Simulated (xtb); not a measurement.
## Geometry relaxation, with input and output: C3H6FSi (part 1 of 4)

System: C3H6FSi, multiplicity 2, SMILES [CH]=C[SiH](C)F.
Method: GFN2-xTB (xtb 6.7.1 later snapshot).

The geometry: force field.

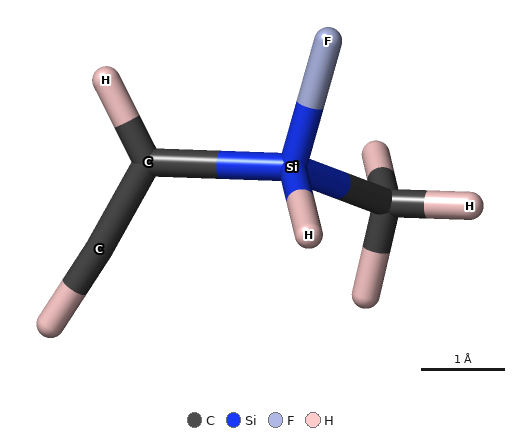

Fig. 1: The input geometry (stick view, seen at a tilt). Bond lengths as drawn: C–C 1.24 Å, C–H 1.05 to 1.18 Å, C–Si 1.81 Å, F–Si 1.64 Å and H–Si 1.46 Å.

**Input file (mol.sdf)**
```

     RDKit          3D

 11 10  0  0  0  0  0  0  0  0999 V2000
   -1.3259    1.2820    1.0671 C   0  0  0  0  0  2  0  0  0  0  0  0
   -0.0959    1.1410    0.9540 C   0  0  0  0  0  3  0  0  0  0  0  0
    0.5667   -0.4364    0.3691 Si  0  0  1  0  0  4  0  0  0  0  0  0
    0.2009   -0.8383   -1.3591 C   0  0  0  0  0  0  0  0  0  0  0  0
    2.2006   -0.3139    0.4242 F   0  0  0  0  0  0  0  0  0  0  0  0
   -2.4260    1.5028    1.1436 H   0  0  0  0  0  0  0  0  0  0  0  0
    0.6387    1.9221    1.2302 H   0  0  0  0  0  0  0  0  0  0  0  0
    0.2297   -1.5195    1.2879 H   0  0  0  0  0  0  0  0  0  0  0  0
    0.5979   -1.7676   -1.6359 H   0  0  0  0  0  0  0  0  0  0  0  0
    0.4452   -0.0624   -2.0257 H   0  0  0  0  0  0  0  0  0  0  0  0
   -0.9667   -0.9669   -1.4349 H   0  0  0  0  0  0  0  0  0  0  0  0
  2  1  1  0
  3  2  1  0
  4  3  1  0
  5  3  1  0
  6  1  1  0
  7  2  1  0
  3  8  1  1
  9  4  1  0
 10  4  1  0
 11  4  1  0
M  RAD  2   1   3   2   2
M  END
$$$$
```

**File xtb.inp**
```
$chrg 0
$spin 1
$end
```

Hardware: 1 thread of Arm Neoverse V2, 24 GiB of memory available, shared host.

Command:
```bash
xtb mol.sdf --json -I xtb.inp -o --gfn 2 > run.log
```

**The program's output**
```
* xtb version 6.7.1
   ID    Z sym.   atoms
    1    6 C      1, 2, 4
    2   14 Si     3
    3    9 F      5
    4    1 H      6-11

           -------------------------------------------------
          |                Calculation Setup                |
           -------------------------------------------------

          program call               : xtb mol.sdf --json -I xtb.inp -o --gfn 2
          coordinate file            : mol.sdf
          omp threads                :                     1

           -------------------------------------------------
          |                 G F N 2 - x T B                 |
           -------------------------------------------------

      * Hamiltonian:
        H0-scaling (s, p, d)           1.850000    2.230000    2.230000
        zeta-weighting                 0.500000
      * Dispersion:
        s8                             2.700000
        a1                             0.520000
        a2                             5.000000
        s9                             5.000000
      * Repulsion:
        kExp                           1.500000    1.000000
        rExp                           1.000000
      * Coulomb:
        alpha                          2.000000
        third order                    shell-resolved
        anisotropic                    true
        a3                             3.000000
        a5                             4.000000
        cn-shift                       1.200000
        cn-exp                         4.000000
        max-rad                        5.000000

          ...................................................
          :                      SETUP                      :
          :.................................................:
          :  # basis functions                  32          :
          :  # atomic orbitals                  31          :
          :  # shells                           17          :
          :  # electrons                        29          :
          :  max. iterations                   250          :
          :  Hamiltonian                  GFN2-xTB          :
          :  restarted?                      false          :
          :  GBSA solvation                  false          :
          :  PC potential                    false          :
          :  electronic temp.          300.0000000     K    :
          :  accuracy                    1.0000000          :
          :  -> integral cutoff          0.2500000E+02      :
          :  -> integral neglect         0.1000000E-07      :
          :  -> SCF convergence          0.1000000E-05 Eh   :
          :  -> wf. convergence          0.1000000E-03 e    :
          :  Broyden damping             0.4000000          :
          :  net charge                          0          :
          :  unpaired electrons                  1          :
          ...................................................

 iter      E             dE          RMSdq      gap      omega  full diag
   1    -15.9910611 -0.159911E+02  0.634E+00    2.11       0.0  T
   2    -16.0561655 -0.651044E-01  0.324E+00    1.67       1.0  T
   3    -16.0471057  0.905986E-02  0.223E+00    2.08       1.0  T
   4    -16.0664573 -0.193516E-01  0.962E-01    1.80       1.0  T
   5    -16.0683788 -0.192155E-02  0.571E-01    1.89       1.0  T
   6    -16.0684593 -0.804624E-04  0.241E-01    1.85       1.0  T
   7    -16.0687367 -0.277381E-03  0.769E-02    1.85       1.0  T
   8    -16.0687404 -0.373147E-05  0.306E-02    1.85       1.0  T
   9    -16.0687423 -0.194390E-05  0.814E-03    1.85       3.7  T
  10    -16.0687425 -0.167090E-06  0.219E-03    1.85      13.8  T
  11    -16.0687425  0.667820E-08  0.248E-03    1.85      12.2  T
  12    -16.0687425 -0.190656E-07  0.544E-04    1.85      55.4  T
  13    -16.0687425 -0.133681E-08  0.144E-04    1.85     209.2  T

   *** convergence criteria satisfied after 13 iterations ***

         #    Occupation            Energy/Eh            Energy/eV
      -------------------------------------------------------------
         1        2.0000           -0.8400380             -22.8586
       ...           ...                  ...                  ...
         9        2.0000           -0.4820105             -13.1162
        10        2.0000           -0.4772565             -12.9868
        11        2.0000           -0.4663903             -12.6911
        12        2.0000           -0.4370291             -11.8922
        13        2.0000           -0.4300748             -11.7029
        14        2.0000           -0.4113440             -11.1932
        15        1.0000           -0.2840769              -7.7301 (HOMO)
        16                         -0.2162233              -5.8837 (LUMO)
        17                         -0.1644026              -4.4736
        18                         -0.1278870              -3.4800
        19                         -0.0843931              -2.2965
        20                         -0.0083711              -0.2278
       ...                                ...                  ...
        31                          1.0343811              28.1469
      -------------------------------------------------------------
                  HL-Gap            0.0678535 Eh            1.8464 eV
             Fermi-level           -0.2989303 Eh           -8.1343 eV

 SCC (total)                   0 d,  0 h,  0 min,  0.004 sec
 SCC setup                      ...        0 min,  0.000 sec (  1.718%)
 Dispersion                     ...        0 min,  0.000 sec (  0.946%)
 classical contributions        ...        0 min,  0.000 sec (  0.153%)
 integral evaluation            ...        0 min,  0.001 sec ( 12.550%)
 iterations                     ...        0 min,  0.003 sec ( 58.294%)
 molecular gradient             ...        0 min,  0.001 sec ( 24.244%)
 printout                       ...        0 min,  0.000 sec (  1.869%)

         :::::::::::::::::::::::::::::::::::::::::::::::::::::
         ::                     SUMMARY                     ::
         :::::::::::::::::::::::::::::::::::::::::::::::::::::
         :: total energy             -15.838312888747 Eh    ::
         :: gradient norm              0.168839146896 Eh/a0 ::
         :: HOMO-LUMO gap              1.846388607128 eV    ::
         ::.................................................::
         :: SCC energy               -16.068733827820 Eh    ::
         :: -> isotropic ES            0.031987753965 Eh    ::
         :: -> anisotropic ES          0.002526754103 Eh    ::
         :: -> anisotropic XC          0.009221869154 Eh    ::
         :: -> dispersion             -0.006011558704 Eh    ::
         :: repulsion energy           0.230420939073 Eh    ::
         :: add. restraining           0.000000000000 Eh    ::
         :: total charge               0.000000000000 e     ::
         :::::::::::::::::::::::::::::::::::::::::::::::::::::

      -----------------------------------------------------------
     |                   =====================                   |
     |                        A N C O P T                        |
     |                   =====================                   |
     |               Approximate Normal Coordinate               |
     |                Rational Function Optimizer                |
      -----------------------------------------------------------

          ...................................................
          :                      SETUP                      :
          :.................................................:
          :   optimization level            normal          :
          :   max. optcycles                   200          :
          :   ANC micro-cycles                  20          :
          :   degrees of freedom                27          :
          :.................................................:
          :   RF solver                   davidson          :
          :   write xtbopt.log                true          :
          :   linear?                        false          :
          :   energy convergence         0.5000000E-05 Eh   :
          :   grad. convergence          0.1000000E-02 Eh/α :
          :   maximum RF displ.          1.0000000          :
          :   Hlow (freq-cutoff)         0.1000000E-01      :
          :   Hmax (freq-cutoff)         5.0000000          :
          :   S6 in model hess.         20.0000000          :
          ...................................................

generating ANC from exact Hessian ...
Using Lindh-Hessian (1995)
 Shifting diagonal of input Hessian by    9.5558311459843625E-003
 Lowest  eigenvalues of input Hessian
    0.000000    0.000000    0.000000    0.000000    0.000000    0.000000
    0.010000    0.016526    0.017357    0.020897    0.026892    0.030512
    0.048357    0.052384    0.055560    0.064972    0.072532    0.099040
 Highest eigenvalues
    0.892977    1.136433    1.261193    1.303460    1.522711    2.167746

........................................................................
.............................. CYCLE    1 ..............................
........................................................................

 iter      E             dE          RMSdq      gap      omega  full diag
   1    -16.0687425 -0.160687E+02  0.176E-05    1.85       0.0  T
   2    -16.0687425 -0.209610E-12  0.964E-06    1.85    3128.2  T
   3    -16.0687425  0.198952E-12  0.939E-06    1.85    3212.5  T
     SCC iter.                  ...        0 min,  0.001 sec
     gradient                   ...        0 min,  0.001 sec
 * total energy  :   -15.8383129 Eh     change       -0.9748646E-11 Eh
   gradient norm :     0.1688392 Eh/α   predicted     0.0000000E+00 (-100.00%)
   displ. norm   :     0.2513376 α      lambda       -0.2723862E-01
   maximum displ.:     0.1121248 α      in ANC's #9, #22, #21, ...

........................................................................
.............................. CYCLE    2 ..............................
........................................................................

 iter      E             dE          RMSdq      gap      omega  full diag
   1    -16.0591154 -0.160591E+02  0.495E-01    1.80       0.0  T
   2    -16.0592124 -0.970224E-04  0.366E-01    1.83       1.0  T
   3    -16.0589481  0.264350E-03  0.269E-01    1.78       1.0  T
   4    -16.0592513 -0.303278E-03  0.838E-02    1.82       1.0  T
   5    -16.0592776 -0.262575E-04  0.391E-02    1.81       1.0  T
   6    -16.0592859 -0.828108E-05  0.267E-02    1.81       1.1  T
   7    -16.0592866 -0.725049E-06  0.469E-03    1.81       6.4  T
   8    -16.0592866 -0.320223E-08  0.141E-03    1.81      21.3  T
   9    -16.0592866 -0.257925E-08  0.774E-04    1.81      38.9  T
  10    -16.0592866 -0.756621E-10  0.196E-04    1.81     153.7  T
     SCC iter.                  ...        0 min,  0.002 sec
     gradient                   ...        0 min,  0.001 sec
 * total energy  :   -15.8558428 Eh     change       -0.1752990E-01 Eh
   gradient norm :     0.0488170 Eh/α   predicted    -0.1447965E-01 ( -17.40%)
   displ. norm   :     0.1662522 α      lambda       -0.4723255E-02
   maximum displ.:     0.0587055 α      in ANC's #5, #22, #9, ...

........................................................................
.............................. CYCLE    3 ..............................
........................................................................

 iter      E             dE          RMSdq      gap      omega  full diag
   1    -16.0616026 -0.160616E+02  0.293E-01    1.83       0.0  T
   2    -16.0616368 -0.341983E-04  0.218E-01    1.83       1.0  T
   3    -16.0616225  0.142685E-04  0.116E-01    1.83       1.0  T
   4    -16.0616291 -0.655138E-05  0.348E-02    1.84       1.0  T
   5    -16.0616420 -0.129415E-04  0.200E-02    1.83       1.5  T
   6    -16.0616436 -0.160868E-05  0.111E-02    1.83       2.7  T
   7    -16.0616438 -0.206223E-06  0.229E-03    1.83      13.2  T
   8    -16.0616438 -0.899296E-08  0.710E-04    1.83      42.5  T
   9    -16.0616438 -0.160973E-09  0.380E-04    1.83      79.3  T
     SCC iter.                  ...        0 min,  0.002 sec
     gradient                   ...        0 min,  0.001 sec
 * total energy  :   -15.8583712 Eh     change       -0.2528370E-02 Eh
   gradient norm :     0.0174350 Eh/α   predicted    -0.2426904E-02 (  -4.01%)
   displ. norm   :     0.1556133 α      lambda       -0.6661140E-03
   maximum displ.:     0.1082342 α      in ANC's #1, #6, #5, ...

........................................................................
.............................. CYCLE    4 ..............................
........................................................................

 iter      E             dE          RMSdq      gap      omega  full diag
   1    -16.0591506 -0.160592E+02  0.220E-01    1.86       0.0  T
   2    -16.0591556 -0.494040E-05  0.145E-01    1.86       1.0  T
   3    -16.0591480  0.757798E-05  0.439E-02    1.85       1.0  T
   4    -16.0591550 -0.702964E-05  0.189E-02    1.86       1.6  T
   5    -16.0591568 -0.173902E-05  0.119E-02    1.86       2.5  T
   6    -16.0591575 -0.717668E-06  0.532E-03    1.86       5.7  T
   7    -16.0591575 -0.573123E-07  0.126E-03    1.86      24.0  T
   8    -16.0591575 -0.227907E-08  0.409E-04    1.86      73.7  T
   9    -16.0591575 -0.105590E-09  0.107E-04    1.86     280.9  T
     SCC iter.                  ...        0 min,  0.001 sec
     gradient                   ...        0 min,  0.001 sec
 * total energy  :   -15.8587982 Eh     change       -0.4270066E-03 Eh
   gradient norm :     0.0079312 Eh/α   predicted    -0.3411229E-03 ( -20.11%)
   displ. norm   :     0.1512941 α      lambda       -0.4191782E-03
   maximum displ.:     0.0973319 α      in ANC's #5, #6, #2, ...

........................................................................
.............................. CYCLE    5 ..............................
........................................................................

 iter      E             dE          RMSdq      gap      omega  full diag
   1    -16.0586409 -0.160586E+02  0.220E-01    1.88       0.0  T
   2    -16.0586461 -0.517407E-05  0.145E-01    1.88       1.0  T
   3    -16.0586395  0.656530E-05  0.482E-02    1.88       1.0  T
   4    -16.0586471 -0.754029E-05  0.145E-02    1.88       2.1  T
   5    -16.0586475 -0.450012E-06  0.107E-02    1.88       2.8  T
   6    -16.0586479 -0.411242E-06  0.516E-03    1.88       5.8  T
   7    -16.0586480 -0.929638E-07  0.147E-03    1.88      20.5  T
   8    -16.0586480 -0.109820E-08  0.737E-04    1.88      40.9  T
   9    -16.0586480 -0.685162E-09  0.246E-04    1.88     122.5  T
     SCC iter.                  ...        0 min,  0.001 sec
     gradient                   ...        0 min,  0.001 sec
 * total energy  :   -15.8590663 Eh     change       -0.2681094E-03 Eh
   gradient norm :     0.0061429 Eh/α   predicted    -0.2143858E-03 ( -20.04%)
   displ. norm   :     0.1608513 α      lambda       -0.2630475E-03
   maximum displ.:     0.0826548 α      in ANC's #5, #2, #1, ...

........................................................................
.............................. CYCLE    6 ..............................
........................................................................

 iter      E             dE          RMSdq      gap      omega  full diag
   1    -16.0587117 -0.160587E+02  0.186E-01    1.90       0.0  T
   2    -16.0587133 -0.157875E-05  0.119E-01    1.90       1.0  T
   3    -16.0587110  0.232238E-05  0.257E-02    1.90       1.2  T
   4    -16.0587127 -0.173328E-05  0.168E-02    1.91       1.8  T
   5    -16.0587140 -0.131498E-05  0.753E-03    1.90       4.0  T
   6    -16.0587142 -0.143721E-06  0.353E-03    1.90       8.5  T
   7    -16.0587142 -0.165805E-07  0.151E-03    1.90      19.9  T
   8    -16.0587142 -0.318292E-08  0.627E-04    1.90      48.1  T
   9    -16.0587142 -0.442526E-10  0.318E-04    1.90      94.9  T
     SCC iter.                  ...        0 min,  0.002 sec
     gradient                   ...        0 min,  0.001 sec
 * total energy  :   -15.8592704 Eh     change       -0.2041368E-03 Eh
   gradient norm :     0.0104209 Eh/α   predicted    -0.1349257E-03 ( -33.90%)
   displ. norm   :     0.2856237 α      lambda       -0.4831133E-03
   maximum displ.:     0.1501966 α      in ANC's #5, #2, #1, ...
```

Timing: the xtb run behind this (11 atoms in its input) needed 0.08 s of wall time on one thread of Arm Neoverse V2. The machine was shared, so the time is rough.
